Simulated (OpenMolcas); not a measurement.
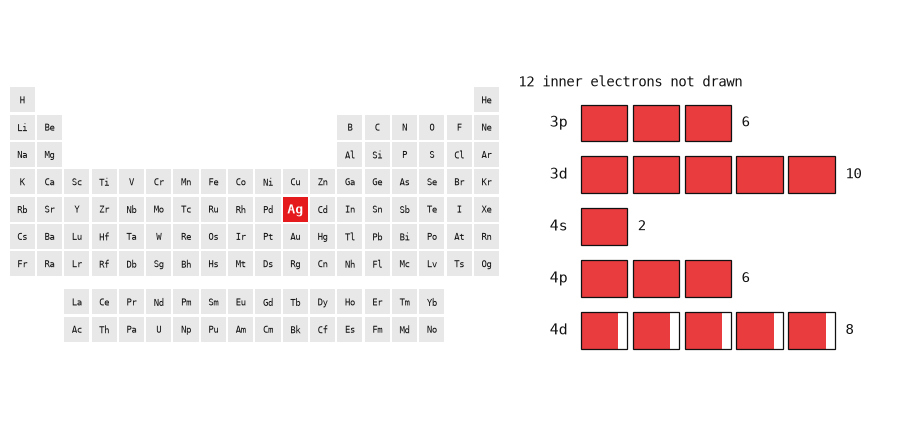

Fig. 1: Left, the place of silver in the periodic table; right, the outer shells of the leading configuration of the lowest level: a box for each of the 2l + 1 orbitals, shaded by the share of the shell that is filled, with the electron count at the right.

**Multiconfigurational calculation, with input and output: Ag³⁺ complex**

System: Ag³⁺ with 6 ligands (O; octahedron, 2.2 Å), neutralised by 6 outer point charges of +1.5 e, whose field is part of the energies.
Method: state-averaged SS-CASPT2, IPEA shift 0.25, imaginary shift 0.2 hartree, closed shells 4s 4p of the metal and the valence shells of the ligands correlated, active space 8 electrons in the shell 4d, basis ANO-RCC-VTZP on the metal and ANO-RCC-VDZP on the ligands, DKH2 scalar Hamiltonian, spin-orbit coupling by RASSI with atomic mean-field integrals (OpenMolcas).

**Input file**
```
&GATEWAY
Coord
7

Ag 0.0 0.0 0.0
O 2.200000 0.000000 0.000000
O 0.000000 2.200000 0.000000
O -2.200000 0.000000 0.000000
O 0.000000 -2.200000 0.000000
O 0.000000 0.000000 2.200000
O 0.000000 0.000000 -2.200000
Basis=Ag.ANO-RCC-VTZP,O.ANO-RCC-VDZP
Group=XYZ
NoMove
AngMom=0.0 0.0 0.0
AMFI
RICD
XField
3 Angstrom 0
4.800000 0.000000 0.000000 1.500000
0.000000 4.800000 0.000000 1.500000
0.000000 0.000000 4.800000 1.500000
&SEWARD
&RASSCF
FileOrb=start.orb
Symmetry=1
Spin=3
nActEl=8 0 0
Inactive=24 24
Ras2=5 0
CIRoot=10 10 1
SDav=10
CIMx=300
Iter=150 100
PrWF=0.3
OrbListing=Nothing
MaxOrb=0
LevShft=1.0
>>> COPY $Project.JobIph JOB001
&RASSCF
FileOrb=start.orb
Symmetry=1
Spin=1
nActEl=8 0 0
Inactive=24 24
Ras2=5 0
CIRoot=15 15 1
SDav=15
CIMx=300
Iter=150 100
PrWF=0.3
OrbListing=Nothing
MaxOrb=0
LevShft=1.0
>>> COPY $Project.JobIph JOB002
&RASSI
NrOfJobIphs=2 10 15
1 2 3 4 5 6 7 8 9 10
1 2 3 4 5 6 7 8 9 10 11 12 13 14 15
IphNames
JOB001
JOB002
EJob
SpinOrbit
DIPRint=1.0
SOCoupling=1000.0
Subsets=2
Property=9
'ANGMOM' 1 'ANGMOM' 2 'ANGMOM' 3 'MLTPL  1' 1 'MLTPL  1' 2 'MLTPL  1' 3
'AMFI' 1 'AMFI' 2 'AMFI' 3
SOProperty=3
'ANGMOM' 1 'ANGMOM' 2 'ANGMOM' 3
>>> COPY JOB001 $Project.JobIph
&CASPT2
Multistate=10 1 2 3 4 5 6 7 8 9 10
NoMult
Frozen=11 9
IPEA=0.25
Imaginary=0.2
MaxIter=60
WThr=0.0 0.3 0.05
PrWF=0.5
NoMix
>>> COPY JOB002 $Project.JobIph
&CASPT2
Multistate=15 1 2 3 4 5 6 7 8 9 10 11 12 13 14 15
NoMult
Frozen=11 9
IPEA=0.25
Imaginary=0.2
MaxIter=60
WThr=0.0 0.3 0.05
PrWF=0.5
NoMix
```

The file start.orb holds starting orbitals from an earlier step. A driver script formed the levels outside the program, from RASSI's spin-orbit matrix and the CASPT2 energies (for multi-state variants, the effective Hamiltonian), averaged over the components of each term or state. The log and the time are those of the CASPT2 step.

Run as:
```bash
OMP_NUM_THREADS=1 MOLCAS_MEM=2457 MOLCAS_PROJECT=a pymolcas a.inp > a.log  # once for each step of the input, in one work folder
```

**Log (extracts)**
```
--- CASPT2 ---
Orbital specifications:
      -----------------------

      Symmetry species                           1   2
                                                ag  au
      Frozen orbitals                           11   9
      Inactive orbitals                         13  15
      Active orbitals                            5   0
      Secondary orbitals                        49  50
      Deleted orbitals                           0   0
      Number of basis functions                 78  74
Type of calculation                        SS-CASPT2
      Fock operator                              state-specific
      IPEA shift                                 0.25
      Real shift                                 0.00
      Imaginary shift                            0.20
      The input orbitals will be transformed to quasi-canonical
Reference energy:       -5764.5427608324
      E2 (Non-variational):      -1.9671625261
      Shift correction:          -0.0108602398
      E2 (Variational):          -1.9780227660
      Total energy:           -5766.5207835984
      Residual norm:              0.0000002193
      Reference weight:           0.61968
      Contributions to the CASPT2 correlation energy
      Active & Virtual Only:         -0.1431121440
      One Inactive Excited:          -0.3768059106
      Two Inactive Excited:          -1.4472444716
Reference energy:       -5764.4894239322
      E2 (Non-variational):      -1.9485890325
      Shift correction:          -0.0119423180
      E2 (Variational):          -1.9605313506
      Total energy:           -5766.4499552828
      Residual norm:              0.0000007756
      Reference weight:           0.61902
      Contributions to the CASPT2 correlation energy
      Active & Virtual Only:         -0.1357474225
      One Inactive Excited:          -0.3785618994
      Two Inactive Excited:          -1.4342797107
::    CASPT2 Root  1     Total energy:  -5766.52078360
::    CASPT2 Root  2     Total energy:  -5766.44995528
::    CASPT2 Root  3     Total energy:  -5766.44979755
::    CASPT2 Root  4     Total energy:  -5766.44964984
::    CASPT2 Root  5     Total energy:  -5766.42950636
::    CASPT2 Root  6     Total energy:  -5766.42953078
::    CASPT2 Root  7     Total energy:  -5766.42948941
::    CASPT2 Root  8     Total energy:  -5766.36396204
::    CASPT2 Root  9     Total energy:  -5766.36421367
::    CASPT2 Root 10     Total energy:  -5766.36421642
--- CASPT2 ---
Orbital specifications:
      -----------------------

      Symmetry species                           1   2
                                                ag  au
      Frozen orbitals                           11   9
      Inactive orbitals                         13  15
      Active orbitals                            5   0
      Secondary orbitals                        49  50
      Deleted orbitals                           0   0
      Number of basis functions                 78  74
Type of calculation                        SS-CASPT2
      Fock operator                              state-specific
      IPEA shift                                 0.25
      Real shift                                 0.00
      Imaginary shift                            0.20
      The input orbitals will be transformed to quasi-canonical
Reference energy:       -5764.4955978570
      E2 (Non-variational):      -2.0046959275
      Shift correction:          -0.0133333244
      E2 (Variational):          -2.0180292519
      Total energy:           -5766.5136271089
      Residual norm:              0.0000004537
      Reference weight:           0.60520
      Contributions to the CASPT2 correlation energy
      Active & Virtual Only:         -0.1266218835
      One Inactive Excited:          -0.4253454356
      Two Inactive Excited:          -1.4527286084
Reference energy:       -5764.4955978566
      E2 (Non-variational):      -2.0046802585
      Shift correction:          -0.0133334198
      E2 (Variational):          -2.0180136784
      Total energy:           -5766.5136115350
      Residual norm:              0.0000004498
      Reference weight:           0.60520
      Contributions to the CASPT2 correlation energy
      Active & Virtual Only:         -0.1266161089
      One Inactive Excited:          -0.4253351295
      Two Inactive Excited:          -1.4527290202
::    CASPT2 Root  1     Total energy:  -5766.51362711
::    CASPT2 Root  2     Total energy:  -5766.51361153
::    CASPT2 Root  3     Total energy:  -5766.49455859
::    CASPT2 Root  4     Total energy:  -5766.44750410
::    CASPT2 Root  5     Total energy:  -5766.44970776
::    CASPT2 Root  6     Total energy:  -5766.44969351
::    CASPT2 Root  7     Total energy:  -5766.44240731
::    CASPT2 Root  8     Total energy:  -5766.44288223
::    CASPT2 Root  9     Total energy:  -5766.44165461
::    CASPT2 Root 10     Total energy:  -5766.37376118
::    CASPT2 Root 11     Total energy:  -5766.37399268
::    CASPT2 Root 12     Total energy:  -5766.37404580
::    CASPT2 Root 13     Total energy:  -5766.37749040
::    CASPT2 Root 14     Total energy:  -5766.37865711
::    CASPT2 Root 15     Total energy:  -5766.32739965
```

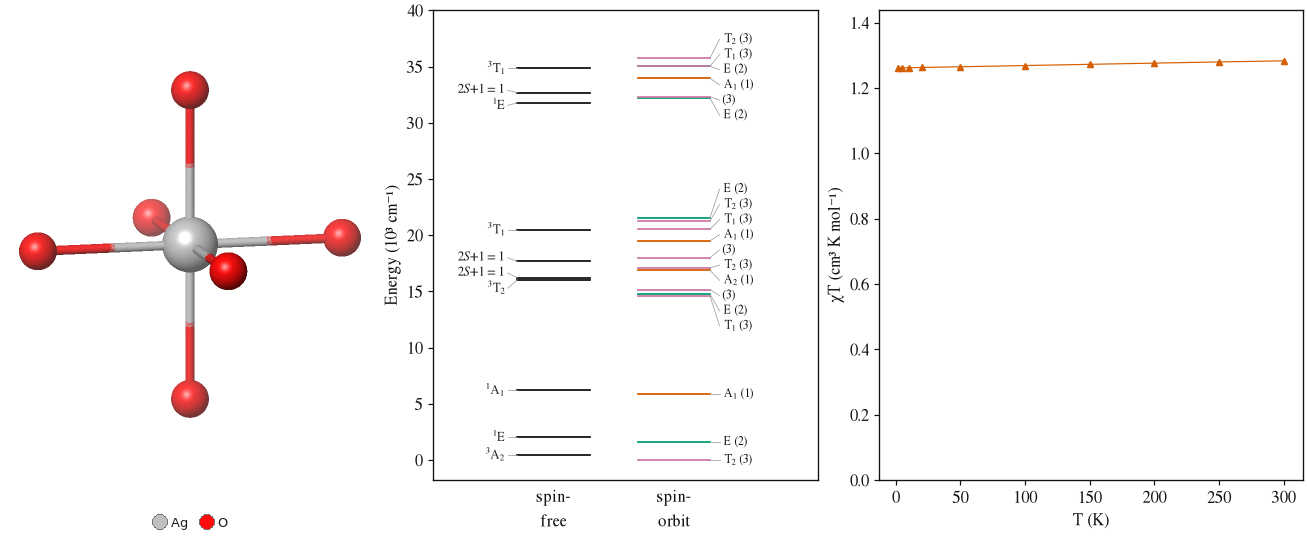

Fig. 2: Ag³⁺ (4d⁸) with 6 ligands, O²⁻, at 2.2 Å (arrangement: octahedron, Oh), neutralised by outer point charges of +1.5 e, and its levels and susceptibility. Labels give the representation in O, Td, D4 or D3 as the site allows (double group for half-integer spin) where it could be assigned and, in brackets, the degeneracy; spin-free states, where drawn, share the zero of the spin-orbit levels. Powder susceptibility by Van Vleck's formula. The ground level is T₂, 3-fold degenerate, 99 % from states of spin multiplicity 3. The next level lies at 1,600 cm⁻¹ (E). The lowest spin-free state is ³A₂; of the same spin there follow at 15,600 cm⁻¹ (³T₂), 20,000 cm⁻¹ (³T₁) and 34,400 cm⁻¹ (³T₁) above it. χT is 1.26 cm³ K mol⁻¹ at 2 K and 1.28 at 300 K, an effective moment of 3.20 μB.

**Summary**

- outcome: converged; degenerate states are split by up to 484 cm⁻¹
- energy of the lowest spin-free term: −5766.52078 hartree
- energy of the lowest spin-orbit level: −5766.52283 hartree
- CASPT2 correlation energy: −1.9780 hartree
- largest spread among components of a term: 483.6 cm⁻¹
- lowest reference weight: 0.589
- hardware: 1 thread of Arm Neoverse V1, 24 GiB of memory available, shared host
- wall time: 1.9 min
- peak memory: 0.4 GiB

**Notes**

The components of ¹ (unassigned), which symmetry makes degenerate, are split by 484 cm⁻¹ in CASPT2, and those of 5 more by over 50 cm⁻¹. This is an artefact; the levels of such states rest on averages and are uncertain by about as much. Limits: bare point charges leave oxide and sulfide ligands too diffuse, field too small; distances are set from ionic radii, not optimised.
